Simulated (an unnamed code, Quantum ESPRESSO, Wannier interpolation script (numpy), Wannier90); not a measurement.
# 1T CrI2 monolayer: Hall conductivities by two programs, part 2 of 2

Aim: run one cell of 1T CrI2 monolayer through two programs and see how far the Hall conductivities agree.

unnamed code, and Quantum ESPRESSO with Wannier90; PBE with U = 3.5 eV on Cr, plane waves, spinors with spin–orbit coupling; Wannier interpolation.

So far. Step 7 (Sums over the zone): On the meshes from coarse to fine the spin Hall component z:xy at 100 K reads 0.010, 0.009 and 0.009 (hbar/e) e²/h. The value is small.

**8. SCF on spinors, Quantum ESPRESSO**

Level of this step: PBE+U plane-wave DFT on spinors with spin-orbit coupling, PseudoDojo norm-conserving fully relativistic potentials (Quantum ESPRESSO).

The second program starts from the same cell and the same pattern of moments (typed as fractions of the valence charge, somewhat larger).

Starting order: parallel moments, majority spin along (0.00, 0.00, 1.00).

File scf.in:

```
&control
  calculation = 'scf', prefix = 'w', outdir = './tmp', pseudo_dir = './pseudo'
/
&system
  ibrav = 0, nat = 3, ntyp = 2
  ecutwfc = 80
  occupations = 'smearing', smearing = 'fd', degauss = 0.003675
  nbnd = 39
  noncolin = .true., lspinorb = .true.
  starting_magnetization(1) = 0.321, angle1(1) = 0.0000, angle2(1) = 0.0000
/
&electrons
  conv_thr = 1e-09, mixing_beta = 0.4, mixing_mode = 'plain', electron_maxstep = 100
/
CELL_PARAMETERS angstrom
 4.16131751 0.00000000 -0.00000000
 -2.08065875 3.60380667 0.00000000
 -0.00000000 0.00000000 16.21000000
ATOMIC_SPECIES
 Cr 1.0 Cr.upf
 I 1.0 I.upf
ATOMIC_POSITIONS crystal
 Cr -0.00000000 0.00000000 0.50000000
 I 0.33333333 0.66666667 0.60159733
 I 0.66666667 0.33333333 0.39840267
K_POINTS automatic
 6 6 1 0 0 0
HUBBARD ortho-atomic
 U Cr-3d 3.5
```

Command:

```console
> OMP_NUM_THREADS=1 mpirun -n 4 pw.x -nk 4 -in scf.in > scf.out
```

Log:

```text
[excerpt: banner, timings and solver notes left out]
Program PWSCF v.7.5 starts
     bravais-lattice index     =            0
     lattice parameter (alat)  =       7.8638  a.u.
     unit-cell volume          =    1640.4838 (a.u.)^3
     number of atoms/cell      =            3
     number of atomic types    =            2
     number of electrons       =        28.00
     number of Kohn-Sham states=           39
[...]
Note: The following floating-point exceptions are signalling: IEEE_UNDERFLOW_FLAG
Note: The following floating-point exceptions are signalling: IEEE_UNDERFLOW_FLAG
Note: The following floating-point exceptions are signalling: IEEE_UNDERFLOW_FLAG
Note: The following floating-point exceptions are signalling: IEEE_UNDERFLOW_FLAG
Note: The following floating-point exceptions are signalling: IEEE_UNDERFLOW_FLAG
Note: The following floating-point exceptions are signalling: IEEE_UNDERFLOW_FLAG
[key lines of the parts left out:]
total magnetization       =     0.00    -0.00     4.01 Bohr mag/cell
!    total energy              =    -229.76124355 Ry
the Fermi energy is    -0.5709 ev
convergence has been achieved in  17 iterations
```

This step gave:

| Property | Result |
| --- | --- |
| Fermi energy | -0.5709 eV |
| magnetization | 0, 0, 4.01 μB |
| absolute magnetization | 4.58 μB |

The run ends ferromagnetic, in the typed pattern.

**9. Non-self-consistent run**

This interface needs every point of a uniform mesh, without symmetry, and many empty states for the outer window.

File nscf.in:

```
&control
  calculation = 'nscf', prefix = 'w', outdir = './tmp', pseudo_dir = './pseudo', verbosity = 'low'
/
&system
  ibrav = 0, nat = 3, ntyp = 2
  ecutwfc = 80
  occupations = 'smearing', smearing = 'fd', degauss = 0.003675
  nbnd = 102
  noncolin = .true., lspinorb = .true.
  starting_magnetization(1) = 0.321, angle1(1) = 0.0000, angle2(1) = 0.0000
  nosym = .true., noinv = .true.
/
&electrons
  conv_thr = 1e-09, mixing_beta = 0.4, mixing_mode = 'plain', electron_maxstep = 100, diago_full_acc = .true.
/
CELL_PARAMETERS angstrom
 4.16131751 0.00000000 -0.00000000
 -2.08065875 3.60380667 0.00000000
 -0.00000000 0.00000000 16.21000000
ATOMIC_SPECIES
 Cr 1.0 Cr.upf
 I 1.0 I.upf
ATOMIC_POSITIONS crystal
 Cr -0.00000000 0.00000000 0.50000000
 I 0.33333333 0.66666667 0.60159733
 I 0.66666667 0.33333333 0.39840267
K_POINTS crystal
16
 0.0000000000 0.0000000000 0.0000000000 0.06250000
 0.0000000000 0.2500000000 0.0000000000 0.06250000
 0.0000000000 0.5000000000 0.0000000000 0.06250000
 ... (the rest of the uniform mesh)
HUBBARD ortho-atomic
 U Cr-3d 3.5
```

Command:

```console
> OMP_NUM_THREADS=1 mpirun -n 4 pw.x -nk 4 -in nscf.in > nscf.out
```

Log:

```text
[excerpt: banner, timings and solver notes left out]
[banner, memory and clock lines left out]
     bravais-lattice index     =            0
     lattice parameter (alat)  =       7.8638  a.u.
     unit-cell volume          =    1640.4838 (a.u.)^3
     number of atoms/cell      =            3
     number of atomic types    =            2
     number of electrons       =        28.00
     number of Kohn-Sham states=          102
     kinetic-energy cutoff     =      80.0000  Ry
     charge density cutoff     =     320.0000  Ry
[...]
10.0918  10.1738  10.5216  10.5535  10.5654  10.6938  10.7429  10.9270
    12.0183  12.1341  12.3531  12.4317  12.4791  12.5371  12.8497  12.8542
    13.1662  13.3161  13.4012  13.4613  13.6213  13.8494  13.8668  14.0235
    14.1660  14.1728  14.2719  14.3495  15.0145  15.0320  15.0957  15.3365
    15.8258  15.9925  16.1496  16.2370  17.3935  17.4636
     the Fermi energy is    -0.5078 ev
     (compare with:    -0.5709 eV, computed in scf)
     XML data file, pseudopotentials, collected wavefunctions
     Hubbard U routines
     Hubbard U routines
```

**10. The interface to Wannier90**

Overlaps between neighbouring points give spreads and the position operator; the spin matrices serve the spin current.

File pw2wan.in:

```
&inputpp
  outdir = './tmp', prefix = 'w', seedname = 'w'
  write_mmn = .true., write_amn = .true., write_spn = .true., spn_formatted = .true.
/
```

Command:

```console
> OMP_NUM_THREADS=1 mpirun -n 4 pw2wannier90.x -in pw2wan.in > pw2wannier90.out
```

Log:

```text
[excerpt: banner, timings and solver notes left out]
[banner, memory and clock lines left out]
     Reading nscf_save data
     ./tmp/w.save/
     IMPORTANT: XC functional enforced from input :
     Exchange-correlation= PBE
                           (   1   4   3   4   0   0   0)
     Any further DFT definition will be discarded
     Please, verify this is what you really want
     Reading collected, re-writing distributed wavefunctions
      Spin CASE ( non-collinear )
  Wannier mode is: standalone
  -----------------
  *** Reading nnkp
  -----------------
[...]
-0.000000    0.000000    1.947700  2  1  1    1.000000
[... cut ...]
  *** Compute  A projections
  Number of local k points =       16
  AMN calculated
  ---------------
  *** Compute  M
  ---------------
  Number of local k points =       16
  MMN calculated
  ------------------
  *** Compute  Spin
  ------------------
  Number of local k points =       16
  SPIN calculated
  *** Orbital terms are not computed
  *** SHC terms are not computed
  ----------------
  *** Write bands
  ----------------
  *** Plot info is not printed
  *** Parity info is not printed
  ------------
  *** Stop pp
  ------------
     Internal routines:
     Internal routines:
```

**11. Wannier90**

The subspace is chosen for smoothness across the zone with the frozen states kept; with no localisation steps the functions are the projections of the trial orbitals on that subspace.

File w.win:

```
num_wann = 28
num_bands = 94
exclude_bands = 1-8
dis_win_max = 15.84
dis_froz_max = 2.43
dis_num_iter = 40
dis_conv_tol = 1e-7
dis_mix_ratio = 0.8
num_iter = 0
conv_tol = 1e-6
conv_window = 4
num_print_cycles = 50
guiding_centres = true
spinors = true
spn_formatted = true
write_u_matrices = true
begin projections
f=-0.000000,0.000000,0.500000:s;d
f=0.333333,0.666667,0.601597:s;p
f=0.666667,0.333333,0.398403:s;p
end projections
begin unit_cell_cart
ang
 4.16131751 0.00000000 -0.00000000
 -2.08065875 3.60380667 0.00000000
 -0.00000000 0.00000000 16.21000000
end unit_cell_cart
begin atoms_frac
Cr -0.00000000 0.00000000 0.50000000
I 0.33333333 0.66666667 0.60159733
I 0.66666667 0.33333333 0.39840267
end atoms_frac
mp_grid = 4 4 1
begin kpoints
 0.0000000000 0.0000000000 0.0000000000
 0.0000000000 0.2500000000 0.0000000000
 0.0000000000 0.5000000000 0.0000000000
 ... (the rest of the uniform mesh)
end kpoints
```

Command:

```console
> OMP_NUM_THREADS=1 mpirun -n 4 wannier90.x w > wannier90.out
```

Log:

```text
[excerpt: banners, tables of k-points and intermediate centres left out]
                                    SYSTEM
                                    ------
                              Lattice Vectors (Ang)
                    a_1     4.161318   0.000000  -0.000000
                    a_2    -2.080659   3.603807   0.000000
                    a_3    -0.000000   0.000000  16.210000
                   Unit Cell Volume:     243.09462  (Ang^3)
                        Reciprocal-Space Vectors (Ang^-1)
                    b_1     1.509903   0.871743   0.000000
[...]
 All done: wannier90 exiting
```

Wannier90's subspace iteration was stopped at its cap, which is common practice; the check of the interpolation is the first test of the model.

This step gave:

* gauge-invariant spread: 33.23 Å²
* diagonal spread: 0.02711 Å²
* off-diagonal spread: 11.52 Å²
* total spread: 44.78 Å²

Interpolated by postw90 (geninterp) along a path through the zone, the model misses the run's bands near the Fermi energy by 18 meV r.m.s. (74 meV at most).

**12. Sums over the zone**

The same sums are made on Wannier90's model.

A script takes Wannier90's subspace and gauge as they are, with no iterations of its own, and reads the exact spin matrices. Pairs of states closer than 0.02 eV are damped in the spin and orbital sums (the key broadening serves the optics alone). Meshes are rounded to multiples of the Wannier mesh, and the results are averaged over the point group, which imposes its zeros and equalities. The cell holds 16.2 Å along the normal, vacuum included. Logs give S/cm of that cell; tables and results give the sheet's conductance, and components with a current or field along the normal have no meaning. The axis is that of the majority spin, which the programs print as a positive magnetization.

File berry.in:

```
seed = w
model = wannier90
reduce_mesh = true
fermi_energy = -0.57089
temperature = 100
threads = 4
electrons = 20
moments = 0.000 0.000 3.934  0.000 -0.000 -0.110  0.000 -0.000 -0.110
meshes = 44 44 1  96 96 1  144 144 1
outer_window = -14.1 15.84
frozen_window = -14.1 2.43
broadening = 0.05
plane = -0.5 -0.5 -0.0  1 0 0  0 1 0
plane_points = 61
node_window = 0.2
node_mesh = 14
```

Command:

```console
> python berry.py berry.in
```

Log:

```text
Wannier interpolation of Berry-phase quantities

 bands 94, functions 28, k-points 16 (4 4 1), neighbours 8
 states in the outer window: 89 to 93; frozen: 21 to 23
 subspace: Omega_I = 33.2339 A^2 [...]; least singular value of the projections 3.43e-01; [...]; share on the trial orbitals 0.9615
 total spread 44.7819 A^2
   n      centre (A)                     spread (A^2)
   1    0.0000    0.0000    8.1050     3.2669
   2    0.0000    0.0000    8.1050     2.8153
   3    0.0000    0.0000    8.1050     0.7627
   4    0.0000    0.0000    8.1050     0.8092
   5    0.0000    0.0000    8.1050     0.7401
   6    0.0000    0.0000    8.1050     0.7834
[...]
sums are averaged over 12 operations of the point group (6 with time reversal)
 Fermi level of the model for 20 electrons at 100 K: -0.4681 eV (+103 meV from the typed one)
 model ready after 1 s

 anomalous Hall conductivity at the Fermi level (S/cm)
   mesh            T = 0: yz          zx          xy    |  T: yz          zx          xy       seconds   points summed
   44   44    1          0.0         0.0        -4.2  |         0.0         0.0        -3.1       0.7      1936
   96   96    1          0.0         0.0        -5.4  |         0.0         0.0        -3.1       0.4       976
  144  144    1          0.0         0.0        -5.2  |         0.0         0.0        -3.0       0.7      2032
 mesh 44 44 1: spin Hall z:xy x:yz y:zx       3.6       1.1      -2.8; orbital      60.2     -23.6     -28.3; Nernst   0.000   0.000  -0.098
 mesh 96 96 1: spin Hall z:xy x:yz y:zx       3.7       1.1      -2.8; orbital      60.1     -23.6     -28.3; Nernst   0.000   0.000  -0.101
 mesh 144 144 1: spin Hall z:xy x:yz y:zx       3.6       1.1      -2.8; orbital      60.1     -23.6     -28.3; Nernst   0.000   0.000  -0.100
 largest part removed by the averaging on the shifted mesh 44 44 1 (noise of model and mesh): ahc 0, shc 0, ohc 0

 at the Fermi level, T = 100 K: states below 20.000, density of states 0.580 /eV a cell
 anomalous Nernst conductivity yz zx xy (A/(m K)):     0.000     0.000    -0.100
 plasma energies xx yy zz (eV):    0.306    0.306    0.000
 spin moment of the model (muB):    0.000    0.000    4.010
 orbital moment about the atoms (muB):   0.0000   0.0000  -0.0409
 spin Hall conductivity ((hbar/e) S/cm); rows current, columns field
   x         2.0        0.0        0.0
             0.0       -2.0        1.1
             0.0        2.8        0.0
   y         0.0       -2.0       -1.1
            -2.0        0.0        0.0
            -2.8        0.0        0.0
   z         0.0        3.6        0.0
            -3.6        0.0        0.0
             0.0        0.0        0.0
 orbital (atom-centred) Hall conductivity ((hbar/e) S/cm); rows current, columns field
   x       -14.8        0.0        0.0
             0.0       14.8      -23.6
             0.0       28.3        0.0
   y         0.0       14.8       23.6
            14.8        0.0        0.0
           -28.3        0.0        0.0
   z         0.0       60.1        0.0
           -60.1        0.0        0.0
             0.0        0.0        0.0
[...]
curvature map on 61 x 61 points: largest |Omega| x y z (A^2)        1.6        1.8       14.0

 touching points of neighbouring bands within 0.2 eV: 0 found (0 s; the search isn't exhaustive)
    k (fractional)              lower band  E-EF (eV)  Chern number

 done after 4 s
```

Wall time 4.3 s (4 threads); peak memory 0.14 GiB; 9.6 s of CPU time.

Counting electrons on the dense mesh moves the Fermi energy by +103 meV from the typed one; the mesh and smearing of the self-consistent run and the miss of the model all enter. All sums of the script use the moved value.

The model follows the run's bands within 1.5 eV of the Fermi energy to 18 meV r.m.s. and 74 meV at worst, inside the 50 and 400 meV that were set as limits.

On the meshes from coarse to fine the Hall conductance at 100 K reads -0.013, -0.013 and -0.013 e²/h. The value is small.

On the meshes from coarse to fine the spin Hall component z:xy at 100 K reads 0.015, 0.015 and 0.015 (hbar/e) e²/h. The value is small.

**13. Side by side**

Potentials: norm-conserving in the unnamed code, norm-conserving in Quantum ESPRESSO (PseudoDojo in both, but not the same files for I). Cutoffs 1020 and 1088.5 eV, self-consistent meshes 6×6×1 and 6×6×1, smearing 0.05 and 0.05 eV. U acts on each program's own orbitals.

```csv
quantity,unnamed code,Quantum ESPRESSO
"Hall conductivity, xy (e²/h)",-0.005,-0.013
"Nernst conductivity, xy (nA/K)",-0.124,-0.163
spin Hall conductivity ((hbar/e) e²/h),0.009,0.015
"miss along the path near the Fermi energy, r.m.s. (eV)",0.01592,0.018
```

The runs together. Anomalous Hall conductivity against shift of the Fermi energy, zero at the neutral filling:

```csv
shift of the Fermi energy (eV),unnamed code (e²/h),Quantum ESPRESSO (e²/h)
-1.50,0.279,0.292
-1.25,-0.036,-0.091
-1.00,0.001,0
-0.75,-0.009,-0.016
-0.50,-0.129,-0.145
-0.25,-0.143,-0.156
0.00,-0.00500,-0.0130
0.25,0,0.001
0.50,0,0
```

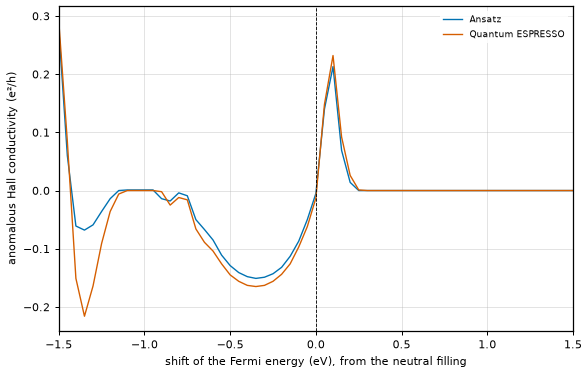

Anomalous Hall conductivity, plotted against shift of the Fermi energy.

**14. Summary of results**

```json
{
  "Hall conductivity, xy, the unnamed code": "-0.005 e²/h",
  "Hall conductivity, xy, Quantum ESPRESSO": "-0.013 e²/h",
  "spin Hall conductivity, the unnamed code": "0.009 (hbar/e) e²/h",
  "spin Hall conductivity, Quantum ESPRESSO": "0.015 (hbar/e) e²/h"
}
```

**Reading.** At the Fermi energy the Hall values are small in both programs, -0.005 and -0.013. At the Fermi energy the spin Hall values are small in both programs, 0.009 and 0.015. A shift of the Fermi energy by ±0.1 eV moves the largest component of the unnamed-code model between -0.087 and 0.213 e²/h, so doping, disorder or another functional can change it much. Over the scan the two curves (xy) lie furthest apart at a shift of -1.35 eV (-0.068 against -0.216), which is 51 % of the larger curve's peak. Both models are summed by one script on like meshes, so this tests the states and the Wannier functions, not the sum. The spin operators differ too: projected for the unnamed code, exact for Quantum ESPRESSO. The self-consistent runs give net moments of 4.01 and 4.01 μB a cell. In the results only the spin Hall component with the spin along the moments is given; where spin–orbit splittings are small, it also hangs on the damping of close pairs (0.02 eV here). Only the intrinsic part is computed; wherever there are carriers, scattering adds side-jump and skew parts of either sign. The typed magnetic state was kept; it was not shown to be the lowest, and a real sample may order otherwise.

[Logs and program files are shortened in this print: banners, set-up blocks, solver, clock and traceback lines can be left out without a mark of their own.]

[Logs are printed without paths, hosts, clocks, repeated set-up lines and the standing remarks that a program may print on its own settings, such as how far it seeks lower states.]

[Hosts, paths, dates, database ids (printed as entryN), source tags and the programs' standing remarks are cut or masked in the printed files.]

[Where a cell is said to come from a database of computed structures, the database is the Materials Project.]

[Lattice constants of own cells that a recipe calls measured were typed without a cited source.]
